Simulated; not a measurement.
# Angle-resolved view of WS2 on MoS2, part 3 of 3

On which sheet do the band edges of WS2 on MoS2 lie? Spin–orbit coupling is left out of the bands unless a step names it.

DFT, PBE, plane-wave PAW, default files, scalar-relativistic.

So far, gap on the k-mesh (eV): step 2 (relaxation) 1.39.

## Step 3: Effective bands (continued)

Window up to 2.6 eV. Shell moments, by row:

```
element  shell  occupied states an atom  centre of occupied part (eV)  rms width of occupied part (eV)  centre up to the window's top (eV)  rms width up to the window's top (eV)
      S     3s                    1.765                        -11.84                            3.043                              -11.65                                  3.421
      S     3p                     4.26                         -3.56                            1.945                               -2.93                                  2.565
      W     6s                   0.6088                         -9.52                            4.683                              -8.937                                  5.229
      W    6p*                   0.3087                        -4.157                            3.416                              -2.448                                   4.05
      W     5d                    4.947                        -3.907                            3.263                              -2.643                                  3.835
     Mo     5s                   0.5182                        -9.908                            4.665                              -8.858                                  5.602
     Mo    5p*                   0.3183                        -4.216                            3.478                              -2.519                                  4.101
     Mo     4d                    5.186                         -3.79                            3.093                              -1.817                                  3.751
```

Shapes are the site's partial DOS without matrix elements, which overweights lines from ligand s bands. Emission peaks, by row:

```
               line  energy (eV)  height (%)
           S K-beta        -3.66       92.91
           S K-beta        -2.11         100
S K-beta, E along x        -5.41       79.13
S K-beta, E along x        -3.51        97.2
S K-beta, E along x        -2.31       89.48
S K-beta, E along y        -5.41       79.13
S K-beta, E along y        -3.51        97.2
S K-beta, E along y        -2.31       89.48
S K-beta, E along z        -4.26       104.3
S K-beta, E along z        -1.96       124.9
             S L2,3       -12.71         100
             S L2,3        -4.36       7.194
          W L-beta5        -2.91         100
         Mo L-beta2       -12.56       21.56
         Mo L-beta2        -3.21         100
```

The spectra weight each projected shell by its atomic cross section (Dirac–Hartree–Slater) and angular factor, for unpolarised light with the analyser at 90° from the beam. Broadening, on top of any smearing of the DOS itself: a Gaussian of 0.6 eV and a Lorentzian of 0.2 eV plus 0 times the binding energy (full widths), Fermi edge at 300 K. Each atom is damped by exp[−depth/(λ cos θ)], θ = 75° from the normal, λ from the universal curve. Curves are cut 10 eV under the photon energy, above any shell that the free atom's threshold puts out of reach, or at the lower edge of the window: 11.2 eV at 21.2 eV, 16.8 eV at 100 eV, 16.8 eV at 400 eV, 16.8 eV at 1486.7 eV and 16.8 eV at 9251.7 eV. A star in tables and legends marks shells that hold the states left over by the projection (1.2 % of the filled ones), a stand-in for orbitals that the files don't project on. Dipole terms alone, which is rough above 3 keV; no background, satellites or final-state effects.

Share of each shell in the spectrum's area (%), by photon energy:

```
shell  21.2 eV  100 eV  400 eV  1486.7 eV  9251.7 eV
 S 3s      0.0    25.5    31.8       31.4       45.7
 S 3p     37.0    61.5    49.7       16.8        3.9
 W 6s      0.0     0.2     0.6        1.0        4.4
 W 5d     58.3    12.7    13.4       43.0       41.1
Mo 4d      4.5     0.0     4.4        7.4        2.8
```

Regions along c: top from 11.7 to 23.3 Å, bottom from 0.0 to 11.7 Å.

States with weight above 0.08 nearest the zero at K of the zone, within the window kept, -5.3 to 2.8 eV (levels that the program groups as degenerate share a row):

```
E (eV)  weight, total  weight, top  weight, bottom
 -3.84           1.00         0.32            0.68
 -3.43           1.00         1.00            0.00
 -3.27           1.00         0.00            1.00
 -2.75           1.00         0.53            0.47
 -2.35           1.00         0.47            0.53
 -0.36           1.00         0.00            1.00
 -0.14           1.00         1.00            0.00
  1.39           1.00         0.00            1.00
  1.78           1.00         1.00            0.00
  2.68           1.00         0.01            0.99
```

States with weight above 0.08 nearest the zero at Γ of the zone, within the window kept, -5.3 to 2.8 eV (levels that the program groups as degenerate share a row):

```
E (eV)  weight, total  weight, top  weight, bottom
 -2.95           2.00         1.41            0.59
 -2.65           1.00         0.58            0.42
 -1.90           1.00         0.42            0.58
 -1.83           2.00         0.00            2.00
 -1.71           2.00         2.00            0.00
 -0.53           1.00         0.37            0.63
  0.00           1.00         0.63            0.37
  2.46           2.00         0.01            1.99
  2.71           2.00         0.11            1.89
  2.81           2.00         1.91            0.09
```

States with weight above 0.08 nearest the zero at M of the zone, within the window kept, -5.3 to 2.8 eV (levels that the program groups as degenerate share a row):

```
E (eV)  weight, total  weight, top  weight, bottom
 -3.52           1.00         0.21            0.79
 -2.50           1.00         0.57            0.42
 -2.12           1.00         0.42            0.57
 -1.36           1.00         0.94            0.07
 -1.28           1.00         0.07            0.94
 -1.13           1.00         0.70            0.30
 -0.92           1.00         0.30            0.70
  1.97           1.00         0.00            1.00
  2.46           1.00         0.01            0.99
  2.82           1.00         1.00            0.00
```

The largest force component on a free atom is 0.137 eV/Å. The relaxation held a dispersion term that this run leaves out, so the two needn't agree; the term doesn't enter the levels.

## Step 4: Unfolding onto the lower sheet

The two sheets share one cell, so nothing needs unfolding; each state is weighed by the sheet it lies on.

Input file input.yaml:

```yaml
crystal:
  lattice:
    - [3.159, 0.0, 0.0]
    - [-1.5795, 2.7357742506, 0.0]
    - [0.0, 0.0, 23.3615070246]
  atoms:
    - { symbol: S, position: [0.0, 0.0, 0.708923929] }
    - { symbol: W, position: [0.3333333333, 0.6666666667, 0.6414140735] }
    - { symbol: S, position: [0.0, 0.0, 0.5740120543] }
    - { symbol: S, position: [0.0, 0.0, 0.4241007294] }
    - { symbol: Mo, position: [0.6666666667, 0.3333333333, 0.3572059506] }
    - { symbol: S, position: [0.0, 0.0, 0.2902474802] }
kpoints:
  mp_grid: { grid: [12, 12, 1] }
scf:
  occupations: { method: fermi_dirac, width: 0.02 }
  n_extra_bands: 8
hamiltonian:
  xc: pbe
  pseudopotentials: { kind: paw }
output:
  forces: true
  write_potential: true
  volumetric_format: []
  eigenstates:
    kpoints:
      - [0.33333333, 0.33333333, 0.0]
      - [0.31666667, 0.31666667, 0.0]
      - [0.3, 0.3, 0.0]
      - [0.28333333, 0.28333333, 0.0]
      - [0.26666667, 0.26666667, 0.0]
      - [0.25, 0.25, 0.0]
      # [... 40 more points ...]
      - [0.36666667, 0.26666667, 0.0]
      - [0.35, 0.3, 0.0]
    e_range: [-6.0, 4.0]
    unfold:
      supercell_matrix: [[1, 0, 0], [0, 1, 0], [0, 0, 1]]
      layers: { axis: 3, edges: [0.000609, 0.49906, 0.998562] }
efield:
  axis: 3
  dipole_correction: true
```

Command:

```sh
dft run input.yaml --threads 4 --pin off --max-ram 12288MiB --backend cpu --events-out ev --progress --plain --runs-dir out
```

Numbers of over 12 decimals in the logs are rounded to 6 here.

Log:

```text
[...]
Crystal: 6 atoms, lattice volume = 201.897 Å³
Basis set: ecut = 420 eV, 3883 PW (Γ), exchange–correlation on 48×48×320 points (8 copies of the dense FFT grid, shifted against one another)
Bands: 34, of which v1, the nominal top of the filled ones, is band 26 counted from 1 (25 counted from 0)
Symmetry: 6 space group operations
[...]
k-points: 19 of 144 (time reversal used)
[...]
SCF iter   1: F=—  HF=-18954.188871 eV  |F-HF|=—  |Δ(HF+E_count)|=         —  Δρ=4.23e-3  dr2=5.74e-2  ethr=1.77e-3  p=0.009 e·Å  D=7.90e-3 V/Å  ΔV_dip=-0.18 eV  dr2_dipole=1.79e-4  V_vac-E_F(+/−)=4.86/5.05 eV  ⟨swp⟩=10.5  Hψ=3699  notcnv=0
[...]
SCF iter  10: F=-18954.195942 eV  HF=-18954.195942 eV  |F-HF|=7.73e-8  |Δ(HF+E_count)|=   3.76e-7  Δρ=3.47e-6  dr2=1.29e-8  ethr=1.92e-10  p=0.001 e·Å  D=8.31e-4 V/Å  ΔV_dip=-0.02 eV  dr2_dipole=5.49e-10  V_vac-E_F(+/−)=4.86/4.88 eV  ⟨swp⟩=18.5  Hψ=5737  notcnv=0
SCF 1 converged in 10 iterations: F = -18954.195942 eV  dr2 = 1.29e-8
[...]
SCF converged after 10 iterations
Free energy (F): -18954.195942 eV
[...]
Internal energy: -18954.195942 eV  (E = F + TS)
E sigma→0 (E₀):  -18954.195942 eV
Fermi energy:    3.843196 eV
Dipole field:    D = 0.000863 V/Å  (p = 0.000962 e·Å, saw-weighted, corrected)
Work function:   Φ+ = 4.8628 eV   Φ− = 4.8829 eV
[...]
--- Forces (eV/Å), atoms counted from 1 ---
  atom   1  S      0.00000000     0.00000000     0.08942777
  atom   2  W     -0.00000000     0.00000000     0.06892915
  atom   3  S     -0.00000000    -0.00000000    -0.00056215
  atom   4  S      0.00000000     0.00000000     0.02857768
  atom   5  Mo    -0.00000000     0.00000000    -0.04926536
  atom   6  S      0.00000000     0.00000000    -0.13712020
  max |Σ_I F_I| component: 1.31e-5 eV/Å
--- Band table (eV; the first three rows and the last of 19) ---
  k-point 0: bands = [... 22 lower, 1.4489, 1.4489, 2.6228, 3.1534, 5.6189, 5.6189, 5.8593, 5.8593, ... 4 higher]
  k-point 1: bands = [... 22 lower, 1.4855, 1.7766, 2.5976, 3.0683, 5.4790, 5.5648, 5.7430, 5.8007, ... 4 higher]
  k-point 2: bands = [... 22 lower, 1.4394, 1.8476, 2.4216, 2.7293, 5.0669, 5.3576, 5.4693, 5.5382, ... 4 higher]
  k-point 18: bands = [... 22 lower, 0.4075, 0.8070, 2.7899, 3.0161, 4.5453, 4.9387, 5.8297, 6.2865, ... 4 higher]
```

It took 12 s on 4 threads of Arm Neoverse V2, shared host; peak memory 0.57 GiB.

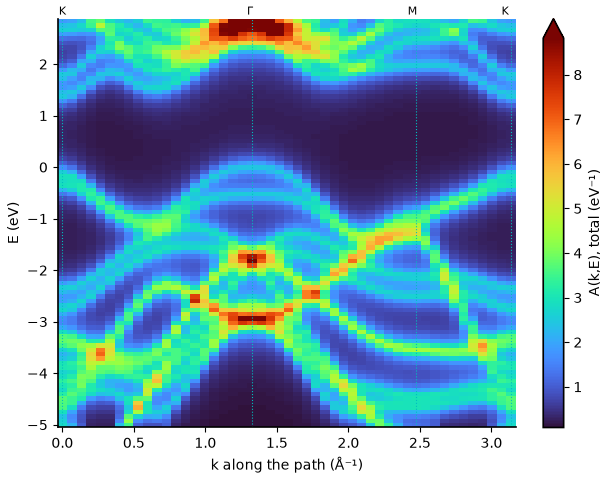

A(k,E), total over k along the path and E. Zero: valence-band maximum.

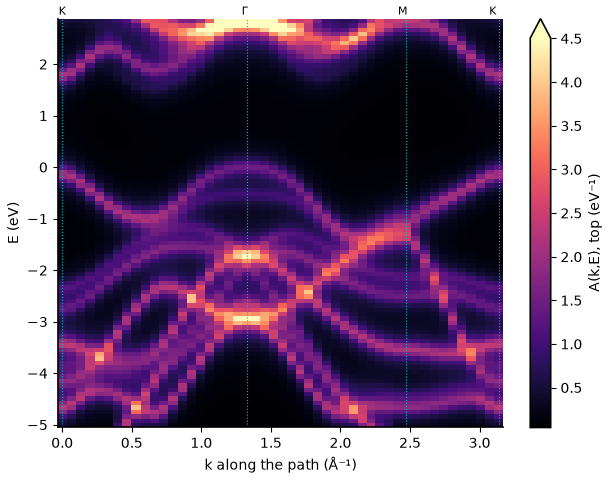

A(k,E), top over k along the path and E. Zero: valence-band maximum.

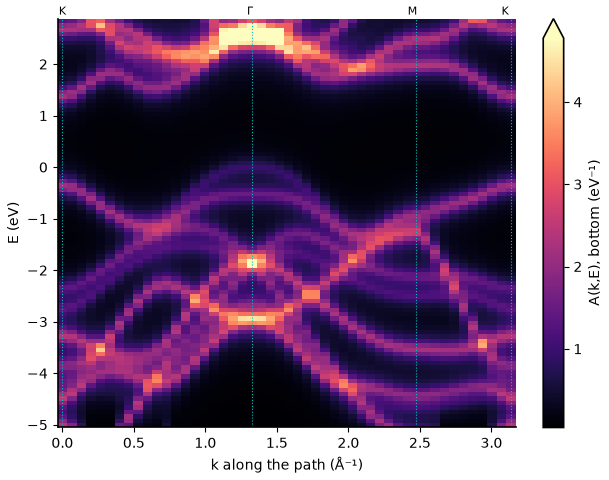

A(k,E), bottom over k along the path and E. Zero: valence-band maximum.

Peaks of A(k,E) at the labelled points: for each region the eleven nearest the zero at most, each over 6 % of that point's highest, and the highest may be left out; weight and spread sum the levels within three half widths or 0.3 eV, so near peaks share levels. Peaks of the spectral function, the first 40 of 63 rows:

```
point  weight on  E (eV)  A (1/eV)  weight near the peak  rms spread of levels (eV)
    K      total   -3.85     3.189                     3                      0.299
    K      total   -3.37     3.831                     2                       0.08
    K      total   -2.75     2.766                     2                        0.2
    K      total   -2.35     2.579                     2                        0.2
    K      total   -0.33     2.911                     2                      0.113
    K      total   -0.17     2.913                     2                      0.113
    K      total    1.39     2.512                     2                      0.197
    K      total    1.77     2.547                     2                      0.197
    K      total    2.69     2.625                     2                      0.228
    K        top   -4.67     2.294                 1.002                       0.03
    K        top   -4.15     1.845                 1.006                      0.149
    K        top   -3.85     1.306                 2.001                      0.331
    K        top   -3.43     2.365                 1.324                      0.178
    K        top   -2.75     1.388                 0.996                      0.199
    K        top   -2.35     1.219                 0.996                      0.199
    K        top   -0.13     2.154                     1                      0.006
    K        top    1.79     2.177                     1                      0.006
    K     bottom   -4.47     2.534                 1.326                      0.136
    K     bottom   -4.19     1.495                 1.994                      0.284
    K     bottom   -3.85     1.883                 0.999                       0.15
    K     bottom   -3.27     2.395                     1                      0.008
    K     bottom   -2.75     1.378                 1.004                      0.199
    K     bottom   -2.35      1.36                 1.004                      0.199
    K     bottom   -0.37     2.168                     1                      0.007
    K     bottom    1.39     2.193                     1                      0.001
    K     bottom    2.67      2.29                 0.991                          0
    Γ      total   -2.95     9.108                     5                      0.122
    Γ      total   -1.81     8.873                     5                      0.076
    Γ      total   -0.53     2.508                     1                          0
    Γ      total   -0.01      2.43                     1                          0
    Γ      total    2.79     10.36                     8                      0.173
    Γ        top   -2.95     4.579                 2.584                      0.127
    Γ        top   -1.71     4.705                 2.416                      0.073
    Γ        top   -0.53     0.996                 0.367                          0
    Γ        top   -0.01      1.47                 0.631                          0
    Γ     bottom   -2.95     4.528                 2.416                      0.115
    Γ     bottom   -1.85     5.432                 2.584                      0.029
    Γ     bottom   -0.53     1.512                 0.633                          0
    Γ     bottom   -0.01     0.961                 0.369                          0
    Γ     bottom    2.49     5.478                     4                      0.127
```

The planar mean, electrostatic potential oscillates, so the rows of the table below give means over windows of 1 Å about each position, cut where the curve ends. Its maxima inside the range that stand out by 2 % of the span (Å: eV): 7.4: -6.56, 9.2: -6.68, 11.7: 5.08, 14.0: -6.89, 15.9: -6.77. Its minima: 6.9: -8.25, 8.3: -19.0, 9.8: -8.29, 13.6: -8.33, 15.0: -17.9, 16.4: -8.30.

From the valence-band maximum. Planar mean, electrostatic potential against z; means over each step:

```
z (Å)  planar mean, electrostatic potential (eV)
    0                                       5.56
    1                                       5.57
    2                                       5.57
    3                                       5.57
    4                                       5.56
    5                                       5.28
    6                                     0.0295
    7                                      -7.60
    8                                      -14.2
    9                                      -10.6
   10                                      -6.91
   11                                       2.97
   12                                       4.46
   13                                      -4.23
   14                                      -8.32
   15                                      -15.7
   16                                      -8.15
   17                                      -3.90
   18                                       4.72
   19                                       5.52
   20                                       5.55
   21                                       5.55
   22                                       5.55
   23                                       5.56
```

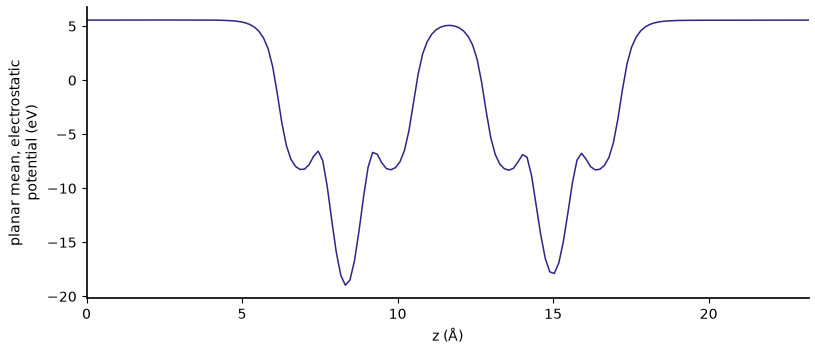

Planar mean, electrostatic potential, plotted against z.

Regions along c: top from 11.7 to 23.3 Å, bottom from 0.0 to 11.7 Å.

States with weight above 0.08 nearest the zero at K of the zone, within the window kept, -5.3 to 2.8 eV (levels that the program groups as degenerate share a row):

(Unchanged from step 3.)

States with weight above 0.08 nearest the zero at Γ of the zone, within the window kept, -5.3 to 2.8 eV (levels that the program groups as degenerate share a row):

(Unchanged from step 3.)

States with weight above 0.08 nearest the zero at M of the zone, within the window kept, -5.3 to 2.8 eV (levels that the program groups as degenerate share a row):

(Unchanged from step 3.)

The largest force component on a free atom is 0.137 eV/Å. The relaxation held a dispersion term that this run leaves out, so the two needn't agree; the term doesn't enter the levels.

## Step 5: Another try

In this try the input is made faulty on purpose, to show what that does.

This step: DFT, PBE, plane-wave PAW, default files, scalar-relativistic; changed: total_charge = 10, scf.max_iter = 100.

input.yaml, the sections that differ from step 4:

```yaml
scf:
  occupations: { method: fermi_dirac, width: 0.02 }
  n_extra_bands: 8
  max_iter: 100
output:
  forces: true
  write_potential: true
  volumetric_format: []
  dos:
    projected: true
    de: 0.05
    e_range: [-30, 12]
    method: { smearing: { sigma: 0.12, scheme: gaussian } }
total_charge: 10
# crystal, kpoints, hamiltonian, efield: as in step 4
```

Log:

```text
Error: efield: with total_charge ≠ 0 without external_charges — the saw-weighted dipole of a charged cell depends on the ramp position (the isolated-slab reference a dipole correction restores does not exist for a charged slab), so the field energy is ill-defined under the jellium convention; neutralise the cell or drop the efield: block, which crystal.periodic lets a charged slab do
```

It took 0.03 s on 4 threads; peak memory 0.031 GiB.

The run ended with an error.

The program's message: “Error: efield: with total_charge ≠ 0 without external_charges — the saw-weighted dipole of a charged cell depends on the ramp position (the isolated-slab reference a dipole correction restores does no …”

The change that led to it: total_charge = 10.

## Step 6: Results

| Quantity | Value |
| --- | --- |
| least gap of the main run, on its meshes and path | 1.39 eV |
| ionisation potential, upper and lower face | 5.55 and 5.57 eV |
| strongest listed peak within 13 eV of the zero, at 1486.7 eV | 12.7 eV binding, mostly S 3s |
| strongest listed peak within 13 eV of the zero, at 21.2 eV | 3.6 eV binding, mostly W 5d |
| W 5d centre of the filled part | -3.91 eV (4.9 states an atom) |

What this shows: WS2 on MoS2 has a gap of 1.39 eV. At 21.2 eV the valence spectrum has its highest listed peaks within 10.8 eV at 1.0 eV (W 5d), 2.3 eV (mixed, W 5d leading), 3.6 eV (W 5d), 4.5 eV (W 5d) and 5.7 eV (W 5d). At 1486.7 eV the valence spectrum has its highest listed peaks within 13 eV at 1.0 eV (W 5d), 2.3 eV (W 5d), 3.6 eV (W 5d), 4.5 eV (W 5d) and 12.7 eV (S 3s). The shell named is the one with most of the intensity, cross sections included, not always the one with most states there. In the main run, from 1486.7 eV towards hard X-rays the S 3s share grows by 14 points, as its cross section falls more slowly with photon energy than those of the shells it gains on. With unfolded onto the lower sheet's zone, the ionisation potential stays within 0.02 eV. Spin–orbit coupling is left out, which matters for the heavy atoms here. Semilocal Kohn–Sham gaps are too small.

[Logs are printed without paths, hosts, clocks, repeated set-up lines and the standing remarks that a program may print on its own settings, such as how far it seeks lower states.]

[Hosts, paths, dates, database ids (printed as entryN), source tags and the programs' standing remarks are cut or masked in the printed files.]

[Maps of the electrostatic potential energy from the program leave out the sawtooth potential of an applied field or a dipole correction, so their vacuum need not be flat; work functions include it.]
